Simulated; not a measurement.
# YCl: what a guessed cell relaxes into, part 2 of 4

The task: take a trial cell of YCl to zero force and stress.

DFT PBE, scalar-relativistic, plane waves, PAW. The steps go on from the part before.

### 3 A loose first relaxation

File input.yaml:

```yaml
crystal:
  lattice:
    - [3.752301, 0.0, 0.0]
    - [-1.876151, 3.249588, 0.0]
    - [0.0, 0.0, 21.0]
  atoms:
    - { symbol: "Y", position: [0.66666667, 0.33333333, 0.43425019] }
    - { symbol: "Y", position: [0.33333333, 0.66666667, 0.56574981] }
    - { symbol: Cl, position: [0.0, 0.0, 0.3535932] }
    - { symbol: Cl, position: [0.0, 0.0, 0.6464068] }
  periodic: [true, true, false]
basis:
  ecutwfc: 420
kpoints:
  mp_grid: { grid: [6, 6, 1] }
hamiltonian:
  xc: pbe
scf:
  occupations: { method: gaussian, width: 0.1 }
  lower_state_search: "off"
output:
  forces: true
  stress: true
  eigenvalues: true
relax:
  adjacent_minimum: "off"
  f_tol: 0.04
  max_steps: 70
  cell: { stress_2d_tol: 0.16 }
```

Launch:

```sh
> dft run input.yaml --threads 1 --pin off --max-ram 2048MiB --backend cpu --events-out ev --progress --plain --runs-dir out
```

What it wrote:

```text
Warning: crystal.periodic: the lattice vector that does not repeat stood 0.000° off the slab's normal, 21.000 Å along it as the deck builds it. The run solves the slab on a vector along the normal, 36.098 Å long, with every atom where it was (on the deck's vector they left 14.85 Å outside them, and the widest stretch free of ions among them is 2.76 Å). A fractional position that the run reports is one of the run's cell, which starts as this one, and not of the deck's: it goes into a deck with that cell's vectors. The slab on that cell runs as it stands in a deck that lists each atom with its symbol and moment, types crystal.periodic and leaves out crystal.checkpoint, crystal.saddle_side, crystal.structure_sha256, crystal.space_group, crystal.setting, crystal.reduce_to_primitive, crystal.supercell, crystal.defects and each atom's wyckoff. Where those keys changed the vectors of the plane, lay the indices of each lattice_plane and lattice_line anew on these rows. Along the normal they count this vector already. An outside_sphere can name other atoms there (type this run's as sites). In the order of the run's atom list the slab is: crystal.lattice: [[3.752301, 0.0, 0.0], [-1.876151, 3.249588, 0.0], [0.0, -0.0, 36.098171199999996]]; position: [0.66666667, 0.33333333, 0.25262371158569935]; position: [0.33333333000000004, 0.66666667, 0.3291232108179486]; position: [0.0, 0.0, 0.20570175588285758]; position: [0.0, 0.0, 0.3760451665207904];
Warning: RAYON_NUM_THREADS=1 ignored (pool sized by the plan → 1); use --threads N
crystal.periodic: the lattice vector that does not repeat stood 0.000° off the slab's normal, 21.000 Å along it as the deck builds it. The run solves the slab on a vector along the normal, 36.098 Å long, with every atom where it was (on the deck's vector they left 14.85 Å outside them, and the widest stretch free of ions among them is 2.76 Å). A fractional position that the run reports is one of the run's cell, which starts as this one, and not of the deck's: it goes into a deck with that cell's vectors. The slab on that cell runs as it stands in a deck that lists each atom with its symbol and moment, types crystal.periodic and leaves out crystal.checkpoint, crystal.saddle_side, crystal.structure_sha256, crystal.space_group, crystal.setting, crystal.reduce_to_primitive, crystal.supercell, crystal.defects and each atom's wyckoff. Where those keys changed the vectors of the plane, lay the indices of each lattice_plane and lattice_line anew on these rows. Along the normal they count this vector already. An outside_sphere can name other atoms there (type this run's as sites). In the order of the run's atom list the slab is: crystal.lattice: [[3.752301, 0.0, 0.0], [-1.876151, 3.249588, 0.0], [0.0, -0.0, 36.098171199999996]]; position: [0.66666667, 0.33333333, 0.25262371158569935]; position: [0.33333333000000004, 0.66666667, 0.3291232108179486]; position: [0.0, 0.0, 0.20570175588285758]; position: [0.0, 0.0, 0.3760451665207904];
Engine: dft, x86_64-unknown-linux-gnu
Pseudopotentials: kind: paw
Pseudopotential: Y, paw, valence charge 11, recommended cutoff 420 eV (normal), Y.paw
Pseudopotential: Cl, paw, valence charge 7, recommended cutoff 420 eV (normal), Cl.paw
Functional definition: PBE
  parameter kappa = 0.804
  parameter beta = 0.06672455060314922
  exchange = pbe_x(kappa = kappa, mu = beta*pi^2/3)
  correlation = pbe_c(beta = beta)
Crystal: 4 atoms, lattice volume = 440.161 Å³
Basis set: ecut = 420 eV, 8653 PW (Γ), exchange–correlation on 54×54×486 points (8 copies of the dense FFT grid, shifted against one another)
Bands: 22, of which v1, the nominal top of the filled ones, is band 18 counted from 1 (17 counted from 0)
Symmetry: 12 space group operations
Space group: P-3m1 (ITA 164), of the structure as read, at distance tolerance 7.6e-5 Å
k-points: 7 of 36
Non-local potential: Y, projectors of the file, l = 0: 3, l = 1: 2, l = 2: 2, l = 3: 1
Non-local potential: Cl, projectors of the file, l = 0: 2, l = 1: 2, l = 2: 2
PAW form: soft (Blöchl's): semilocal exchange-correlation on the pseudo side does not see the compensation charge
PAW one-centre angular grid: Y, 590 points (default); XC on 64 Gauss nodes
PAW one-centre angular grid: Cl, 110 points (default); XC on 64 Gauss nodes
Initial density: superposition of atomic densities (neutral atoms: chi_scale 0, normalization atom), corrected by the library's trained network
Initial wavefunctions: pseudopotential atomic-orbital guess
Functional: x = pbe(κ = 0.804, μ = 0.2195149727645171), c = pbe(β = 0.06672455060314922)
SCF iter   1: F=—  HF=-9862.216804 eV  |F-HF|=—  |Δ(HF+E_count)|=         —  Δρ=1.09e-3  dr2=2.81e-2  ethr=1.77e-3  ⟨swp⟩=9.3  Hψ=997  notcnv=0
preconditioner: auto → LDOS  [metal: Δε(μ)=0.046 eV  Ē_g=5.752 eV  σ=0.100 eV  W_gap=0.25  n_scr=20 (ndim 8)  ℏωp=7.1 eV  f_vac=0.733  D(μ)=11.44/eV (n_scr^D=90)  β→1.0]
SCF iter   2: F=—  HF=-9862.216537 eV  |F-HF|=—  |Δ(HF+E_count)|=   2.68e-4  Δρ=6.50e-4  dr2=4.82e-3  ethr=7.81e-5  ⟨swp⟩=3.6  Hψ=383  notcnv=0
SCF iter   3: F=—  HF=-9862.216192 eV  |F-HF|=—  |Δ(HF+E_count)|=   3.44e-4  Δρ=5.31e-4  dr2=3.45e-3  ethr=1.34e-5  ⟨swp⟩=2.7  Hψ=282  notcnv=0
SCF iter   4: F=—  HF=-9862.215623 eV  |F-HF|=—  |Δ(HF+E_count)|=   5.69e-4  Δρ=1.80e-4  dr2=5.14e-4  ethr=9.58e-6  ⟨swp⟩=2.3  Hψ=209  notcnv=0
SCF iter   5: F=—  HF=-9862.215634 eV  |F-HF|=—  |Δ(HF+E_count)|=   1.13e-5  Δρ=6.22e-5  dr2=2.22e-5  ethr=1.43e-6  ⟨swp⟩=2.9  Hψ=272  notcnv=0
SCF iter   6: F=—  HF=-9862.215830 eV  |F-HF|=—  |Δ(HF+E_count)|=   1.96e-4  Δρ=2.52e-5  dr2=2.09e-6  ethr=6.16e-8  ⟨swp⟩=3.3  Hψ=331  notcnv=0
SCF iter   7: F=—  HF=-9862.215837 eV  |F-HF|=—  |Δ(HF+E_count)|=   6.57e-6  Δρ=9.18e-6  dr2=2.49e-7  ethr=5.81e-9  ⟨swp⟩=3.7  Hψ=329  notcnv=0
SCF iter   8: F=-9862.215838 eV  HF=-9862.215838 eV  |F-HF|=1.90e-7  |Δ(HF+E_count)|=   1.47e-6  Δρ=2.93e-6  dr2=2.54e-8  ethr=2.78e-10  ⟨swp⟩=12.1  Hψ=899  notcnv=0
SCF 1 converged in 8 iterations: F = -9862.215838 eV  dr2 = 2.54e-8
relax step   1: F+E_penalty+E_count = -9862.21583828 eV  Δ(F+E_penalty+E_count) = +0.000e0 eV  max|allowed force component| = 2.721e-1 eV/Å  Δτ_max = 0.0000 Å  P = +0.753 N/m  Ω = 440.161 Å³  fix = [c, alpha, beta]  reactions: c +0.000 N/m  (8 SCF iters, dr2 threshold 1.00e-7 eV, accepted)
Crystal: 4 atoms, lattice volume = 442.404 Å³
Basis set: ecut = 420 eV, 8701 PW (Γ), exchange–correlation on 54×54×486 points (8 copies of the dense FFT grid, shifted against one another)
Initial density: handed on by an earlier stage of this run
Initial wavefunctions: those handed on with the density
iter 1 solved again at ethr=5.19e-4 eV; its pass at ethr=3.10e-3 eV (dr2=1.87e-1 eV) is discarded
SCF iter   1: F=—  HF=-9862.181607 eV  |F-HF|=—  |Δ(HF+E_count)|=         —  Δρ=4.36e-3  dr2=1.81e-1  ethr=5.19e-4  ⟨swp⟩=2.0  Hψ=1240  notcnv=0
preconditioner: auto → LDOS  [metal: Δε(μ)=0.045 eV  Ē_g=5.740 eV  σ=0.100 eV  W_gap=0.24  n_scr=20 (ndim 8)  ℏωp=7.1 eV  f_vac=0.720  D(μ)=8.83/eV (n_scr^D=20)  β→1.0]
SCF iter   2: F=—  HF=-9862.155990 eV  |F-HF|=—  |Δ(HF+E_count)|=   2.56e-2  Δρ=1.43e-3  dr2=1.38e-2  ethr=5.04e-4  ⟨swp⟩=2.6  Hψ=255  notcnv=0
SCF iter   3: F=—  HF=-9862.159026 eV  |F-HF|=—  |Δ(HF+E_count)|=   3.04e-3  Δρ=8.62e-4  dr2=9.31e-3  ethr=3.85e-5  ⟨swp⟩=2.9  Hψ=335  notcnv=0
SCF iter   4: F=—  HF=-9862.157914 eV  |F-HF|=—  |Δ(HF+E_count)|=   1.11e-3  Δρ=3.10e-4  dr2=1.31e-3  ethr=2.59e-5  ⟨swp⟩=2.1  Hψ=212  notcnv=0
SCF iter   5: F=—  HF=-9862.157940 eV  |F-HF|=—  |Δ(HF+E_count)|=   2.60e-5  Δρ=1.73e-4  dr2=2.16e-4  ethr=3.63e-6  ⟨swp⟩=3.4  Hψ=317  notcnv=0
SCF iter   6: F=—  HF=-9862.158115 eV  |F-HF|=—  |Δ(HF+E_count)|=   1.75e-4  Δρ=7.18e-5  dr2=2.92e-5  ethr=6.00e-7  ⟨swp⟩=2.6  Hψ=258  notcnv=0
SCF iter   7: F=—  HF=-9862.158133 eV  |F-HF|=—  |Δ(HF+E_count)|=   1.75e-5  Δρ=2.72e-5  dr2=4.23e-6  ethr=8.10e-8  ⟨swp⟩=3.0  Hψ=312  notcnv=0
SCF iter   8: F=-9862.158139 eV  HF=-9862.158138 eV  |F-HF|=9.79e-7  |Δ(HF+E_count)|=   5.57e-6  Δρ=1.06e-5  dr2=3.63e-7  ethr=1.11e-9  ⟨swp⟩=10.7  Hψ=1082  notcnv=0
SCF 2 converged in 8 iterations: F = -9862.158139 eV  dr2 = 3.63e-7
relax step   2: F+E_penalty+E_count = -9862.15813939 eV  Δ(F+E_penalty+E_count) = +5.770e-2 eV  max|allowed force component| = 6.746e-1 eV/Å  Δτ_max = 0.1947 Å  P = -0.681 N/m  Ω = 442.404 Å³  energy of the carried Pulay correction = -1.012e-5 eV  fix = [c, alpha, beta]  (8 SCF iters, dr2 threshold 4.00e-7 eV, rejected (line search))
Crystal: 4 atoms, lattice volume = 439.925 Å³
iter 1 solved again at ethr=1.03e-4 eV; its pass at ethr=3.10e-3 eV (dr2=3.70e-2 eV) is discarded
SCF iter   1: F=—  HF=-9862.243103 eV  |F-HF|=—  |Δ(HF+E_count)|=         —  Δρ=2.56e-3  dr2=3.90e-2  ethr=1.03e-4  ⟨swp⟩=2.6  Hψ=1155  notcnv=0
preconditioner: auto → LDOS  [metal: Δε(μ)=0.054 eV  Ē_g=5.455 eV  σ=0.100 eV  W_gap=0.30  n_scr=20 (ndim 8)  ℏωp=7.1 eV  f_vac=0.730  D(μ)=11.85/eV (n_scr^D=102)  β→1.0]
SCF iter   2: F=—  HF=-9862.239303 eV  |F-HF|=—  |Δ(HF+E_count)|=   3.80e-3  Δρ=7.35e-4  dr2=3.46e-3  ethr=1.03e-4  ⟨swp⟩=2.7  Hψ=263  notcnv=0
SCF iter   3: F=—  HF=-9862.240341 eV  |F-HF|=—  |Δ(HF+E_count)|=   1.04e-3  Δρ=4.06e-4  dr2=1.76e-3  ethr=9.60e-6  ⟨swp⟩=3.3  Hψ=326  notcnv=0
SCF iter   4: F=—  HF=-9862.240370 eV  |F-HF|=—  |Δ(HF+E_count)|=   2.88e-5  Δρ=1.68e-4  dr2=3.32e-4  ethr=4.88e-6  ⟨swp⟩=2.0  Hψ=201  notcnv=0
SCF iter   5: F=—  HF=-9862.240396 eV  |F-HF|=—  |Δ(HF+E_count)|=   2.59e-5  Δρ=8.17e-5  dr2=6.61e-5  ethr=9.23e-7  ⟨swp⟩=2.7  Hψ=255  notcnv=0
SCF iter   6: F=—  HF=-9862.240402 eV  |F-HF|=—  |Δ(HF+E_count)|=   6.46e-6  Δρ=4.08e-5  dr2=1.20e-5  ethr=1.84e-7  ⟨swp⟩=3.0  Hψ=305  notcnv=0
SCF iter   7: F=—  HF=-9862.240406 eV  |F-HF|=—  |Δ(HF+E_count)|=   4.06e-6  Δρ=1.88e-5  dr2=2.99e-6  ethr=3.34e-8  ⟨swp⟩=2.6  Hψ=272  notcnv=0
SCF iter   8: F=—  HF=-9862.240594 eV  |F-HF|=—  |Δ(HF+E_count)|=   1.87e-4  Δρ=7.21e-6  dr2=1.79e-7  ethr=8.32e-9  ⟨swp⟩=3.3  Hψ=290  notcnv=0
SCF iter   9: F=—  HF=-9862.240595 eV  |F-HF|=—  |Δ(HF+E_count)|=   8.76e-7  Δρ=2.12e-6  dr2=1.42e-8  ethr=4.97e-10  ⟨swp⟩=3.3  Hψ=340  notcnv=0
SCF iter  10: F=—  HF=-9862.240595 eV  |F-HF|=—  |Δ(HF+E_count)|=   4.99e-8  Δρ=6.91e-7  dr2=1.57e-9  ethr=3.95e-11  ⟨swp⟩=2.7  Hψ=282  notcnv=0
SCF iter  11: F=-9862.240595 eV  HF=-9862.240595 eV  |F-HF|=2.12e-9  |Δ(HF+E_count)|=   1.45e-8  Δρ=1.55e-7  dr2=6.33e-11  ethr=1.00e-12  ⟨swp⟩=8.9  Hψ=1019  notcnv=0
SCF 3 converged in 11 iterations: F = -9862.240595 eV  dr2 = 6.33e-11
relax step   3: F+E_penalty+E_count = -9862.24059474 eV  Δ(F+E_penalty+E_count) = -2.476e-2 eV  max|allowed force component| = 1.059e-2 eV/Å  Δτ_max = 0.0947 Å  P = -0.210 N/m  Ω = 439.925 Å³  energy of the carried Pulay correction = +1.066e-6 eV  fix = [c, alpha, beta]  reactions: c -0.000 N/m  (11 SCF iters, accepted)
Crystal: 4 atoms, lattice volume = 438.659 Å³
iter 1 solved again at ethr=1.17e-7 eV; its pass at ethr=3.10e-3 eV (dr2=4.21e-5 eV) is discarded
SCF iter   1: F=—  HF=-9862.240943 eV  |F-HF|=—  |Δ(HF+E_count)|=         —  Δρ=6.39e-5  dr2=4.20e-5  ethr=1.17e-7  ⟨swp⟩=4.0  Hψ=1277  notcnv=0
preconditioner: auto → LDOS  [metal: Δε(μ)=0.057 eV  Ē_g=5.527 eV  σ=0.100 eV  W_gap=0.30  n_scr=20 (ndim 8)  ℏωp=7.1 eV  f_vac=0.728  D(μ)=10.99/eV (n_scr^D=90)  β→1.0]
SCF iter   2: F=—  HF=-9862.240936 eV  |F-HF|=—  |Δ(HF+E_count)|=   6.99e-6  Δρ=4.44e-5  dr2=1.44e-5  ethr=1.17e-7  ⟨swp⟩=2.1  Hψ=225  notcnv=0
SCF iter   3: F=—  HF=-9862.240937 eV  |F-HF|=—  |Δ(HF+E_count)|=   1.06e-6  Δρ=9.90e-6  dr2=6.96e-7  ethr=4.00e-8  ⟨swp⟩=2.7  Hψ=235  notcnv=0
SCF iter   4: F=—  HF=-9862.240937 eV  |F-HF|=—  |Δ(HF+E_count)|=   3.73e-7  Δρ=2.84e-6  dr2=4.61e-8  ethr=1.93e-9  ⟨swp⟩=3.0  Hψ=264  notcnv=0
SCF iter   5: F=-9862.240938 eV  HF=-9862.240938 eV  |F-HF|=3.45e-8  |Δ(HF+E_count)|=   8.92e-8  Δρ=9.97e-7  dr2=4.87e-9  ethr=1.17e-10  ⟨swp⟩=8.6  Hψ=819  notcnv=0
SCF 4 converged in 5 iterations: F = -9862.240938 eV  dr2 = 4.87e-9
relax step   4: F+E_penalty+E_count = -9862.24093762 eV  Δ(F+E_penalty+E_count) = -3.429e-4 eV  max|allowed force component| = 1.579e-3 eV/Å  Δτ_max = 0.0012 Å  P = -0.092 N/m  Ω = 438.659 Å³  energy of the carried Pulay correction = +6.798e-6 eV  fix = [c, alpha, beta]  reactions: c -0.000 N/m  (5 SCF iters, dr2 threshold 4.23e-8 eV, accepted)
Initial wavefunctions: pseudopotential atomic-orbital guess (no wavefunctions were taken with the density)
iter 1 solved again at ethr=8.28e-8 eV; its pass at ethr=3.10e-3 eV (dr2=2.98e-5 eV) is discarded
SCF iter   1: F=—  HF=-9862.240737 eV  |F-HF|=—  |Δ(HF+E_count)|=         —  Δρ=1.27e-6  dr2=5.62e-9  ethr=8.28e-8  ⟨swp⟩=6.7  Hψ=1789  notcnv=0
eigensolver tolerance schedule: the retry pair's looser diagonalisation over-reported the residual by 5305.41 of it (diagonalisation noise at 0.17 of the residual, at the tolerance the schedule requests for it); recorded, not acted on — ethr = c·dr2/N_el stays at c = 1.0e-1
preconditioner: auto → LDOS  [metal: Δε(μ)=0.057 eV  Ē_g=5.529 eV  σ=0.100 eV  W_gap=0.30  n_scr=20 (ndim 8)  ℏωp=7.1 eV  f_vac=0.728  D(μ)=10.99/eV (n_scr^D=90)  β→1.0]
SCF iter   2: F=—  HF=-9862.240932 eV  |F-HF|=—  |Δ(HF+E_count)|=   1.95e-4  Δρ=7.68e-7  dr2=3.99e-9  ethr=1.56e-11  ⟨swp⟩=5.0  Hψ=544  notcnv=0
SCF iter   3: F=—  HF=-9862.240932 eV  |F-HF|=—  |Δ(HF+E_count)|=   4.81e-9  Δρ=2.35e-7  dr2=5.51e-10  ethr=1.11e-11  ⟨swp⟩=2.9  Hψ=304  notcnv=0
SCF iter   4: F=-9862.240932 eV  HF=-9862.240932 eV  |F-HF|=1.51e-9  |Δ(HF+E_count)|=   4.08e-9  Δρ=1.18e-7  dr2=7.66e-11  ethr=1.00e-12  ⟨swp⟩=8.7  Hψ=943  notcnv=0
SCF 5 converged in 4 iterations: F = -9862.240932 eV  dr2 = 7.66e-11
relax step   5: F+E_penalty+E_count = -9862.24093175 eV  Δ(F+E_penalty+E_count) = +5.871e-6 eV  max|allowed force component| = 1.578e-3 eV/Å  Δτ_max = 0.0000 Å  P = -0.092 N/m  Ω = 438.659 Å³  fix = [c, alpha, beta]  reactions: c -0.000 N/m  stress off target by 9.20e-2 N/m on what of the cell is left free  SCF on the basis re-selected at this cell (its energy is not comparable with the rows above)  (4 SCF iters)
basis re-selected at this cell: Δ(F+E_penalty+E_count) = +5.871e-6 eV, ΔP = -0.000 N/m vs the last step (what re-selecting the basis moved, of the pressure what is left beyond the Pulay correction that the steps carried, after the strain that the cell walked since its last selection, with what the two solves' SCF thresholds leave and, on support functions, any second-order correction that the steps lacked; it is no measure of the basis error at this ecutwfc). This SCF's stress stands 9.20e-2 N/m from its target on what of the cell is left free (relax.cell.stress_2d_tol is 1.60e-1 N/m) and its largest allowed force component is 1.58e-3 eV/Å (relax.f_tol is 4.00e-2 eV/Å): within both
SCF converged after 4 iterations
Free energy (F): -9862.240932 eV
Harris-Foulkes:  -9862.240932 eV  (|F-HF|=1.51e-9)
Internal energy: -9862.185960 eV  (E = F + TS)
E sigma→0 (E₀):  -9862.213446 eV
Entropy (-TS):   -0.054971 eV (-13.743 meV/atom)
Fermi energy:    -4.699154 eV
--- Per-component energies (eV) ---
  E_band       = -739.799329
  E_kinetic    = 931.345277
  E_local      = -62925.541906  (includes V_loc(G=0)·N_el)
  E_nonlocal   = 156.221989
  E_hartree    = 30920.042733
  E_xc         = -560.791781
  E_vxc        = -641.969398  (∫ρ·V_xc dr)
  E_paw        = -6969.101565  (= ΣΔE_a)
  E_vpaw       = -99.940127  (= ΣTr[D̂ρ^β])
  E_aug_tail   = 0.000187  (compensation charges beyond the density's cutoff)
  E_ewald      = 28585.639105
  E_smearing   = -0.054971  (= −TS)
  E_closure    = 0.000000  (closes the sum)
  Σ components = -9862.240932   (vs F -9862.240932, Δ=0.00e0)
--- Forces (eV/Å), atoms counted from 1 ---
  atom   1  Y     -0.00000000     0.00000000     0.00033094
  atom   2  Y      0.00000000    -0.00000000    -0.00033094
  atom   3  Cl     0.00000000    -0.00000000     0.00157785
  atom   4  Cl    -0.00000000     0.00000000    -0.00157785
  max |Σ_I F_I| component: 4.63e-18 eV/Å
--- 2D stress c σ (N/m, compression-positive) ---
       -0.091951       0.000000       0.000000
       -0.000000      -0.091951       0.000000
        0.000000       0.000000      -0.000000
  P = ½ c Tr σ = -0.0920 N/m
--- Band table (eV; the first three rows and the last of 7) ---
  k-point 0: bands = ["-47.6006", "-47.5685", "-27.7567", "-27.5031", "-27.4625", "-27.4625", "-27.4195", "-27.4195", "-21.0977", "-21.0802", "-10.1258", "-9.8989", "-8.7272", "-8.7272", "-8.7047", "-8.7047", "-6.6712", "-4.9161", "-2.9355", "-2.9355", "-2.8963", "-2.4180"]
  k-point 1: bands = ["-47.5923", "-47.5640", "-27.7227", "-27.5870", "-27.5079", "-27.4844", "-27.4508", "-27.4333", "-21.0331", "-21.0244", "-9.9017", "-9.7516", "-9.2513", "-9.1796", "-8.8034", "-8.7808", "-6.3938", "-4.8032", "-3.6207", "-2.8505", "-2.7317", "-2.4369"]
  k-point 2: bands = ["-47.5745", "-47.5560", "-27.7380", "-27.7106", "-27.6019", "-27.5263", "-27.4621", "-27.4600", "-20.9138", "-20.9076", "-10.0252", "-9.9514", "-9.5338", "-9.4956", "-8.9567", "-8.9358", "-5.8559", "-4.7799", "-4.4233", "-3.3238", "-2.3256", "-1.5682"]
  k-point 6: bands = ["-47.5556", "-47.5556", "-27.7345", "-27.6859", "-27.6859", "-27.6471", "-27.4904", "-27.4904", "-20.8229", "-20.8196", "-9.9490", "-9.9490", "-9.6994", "-9.6994", "-9.3514", "-9.3322", "-5.0502", "-4.7106", "-4.7106", "-2.3050", "-2.3050", "-1.8626"]
--- Relaxed structure (4 steps of the walk, 3 accepted, 1 SCFs on fresh bases) ---
  F+E_penalty+E_count = -9862.24093175 eV   max|allowed force component| = 1.578e-3 eV/Å   (the final SCF, on the basis selected at the relaxed cell)
  cell:  # Å, volume = 438.6593 Å³
    - [3.7458963520286392, 2.8818240637464677e-7, 2.006506638790835e-100]
    - [-1.8729484255876043, 3.244041256709055, -3.27711416253521e-101]
    - [1.9303147020499742e-99, 7.504284278739157e-100, 36.098171199999996]
  atoms:
    - { symbol: Y, position: [0.6666666666666666, 0.3333333333333333, 0.25151504394495267] }
    - { symbol: Y, position: [0.3333333333333334, 0.6666666666666666, 0.3302318784586953] }
    - { symbol: Cl, position: [-5.570073251152229e-34, 4.938913186395598e-35, 0.2030806544852931] }
    - { symbol: Cl, position: [8.695514427592358e-34, -1.0865605848768424e-34, 0.3786662679183549] }
```

It took 35 s on 1 thread of Intel Xeon Platinum 8259CL at 2.50GHz (Skylake/Cascade Lake), shared host; peak memory 0.64 GiB.

Relaxation path:

```
step  energy from step 1 (eV/cell)  largest force component (eV/Å)  area (Å²)
   1                        0.0000                          0.2721     12.193
   2                        0.0577                          0.6746     12.256
   3                       -0.0248                          0.0106     12.187
   4                       -0.0251                          0.0016     12.152
   5                       -0.0251                          0.0016     12.152
```

Step 1 is the start. The plane-wave basis is chosen anew at step 5, where the geometry repeats and the energy can jump. Not accepted: step 2. The program itself set the box along c to 36.1 Å, to cut off the images.

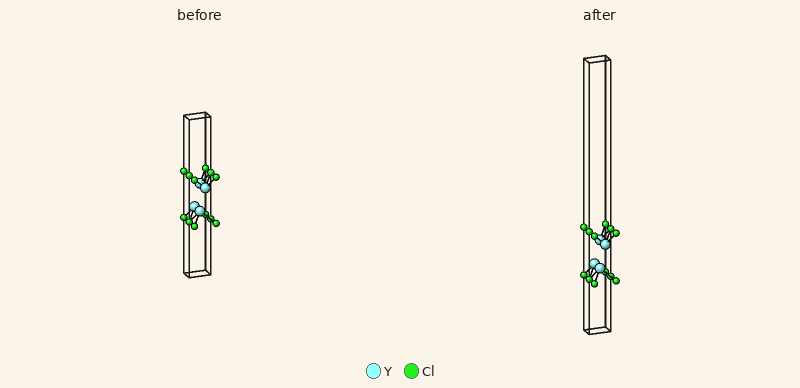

The sheet before (left) and after (right) the relaxation, at one scale.

```
                                                before           after
                                 a (Å)           3.752           3.746
                                 b (Å)           3.752           3.746
                                 γ (°)           120.0           120.0
                        area (Å²/atom)            3.05            3.04
thickness between outermost nuclei (Å)            6.15            6.34
                 shortest distance (Å)           2.750           2.781
                           layer group  p-3m1 (No. 72)  p-3m1 (No. 72)
```

(Continued in part 3 of 4.)
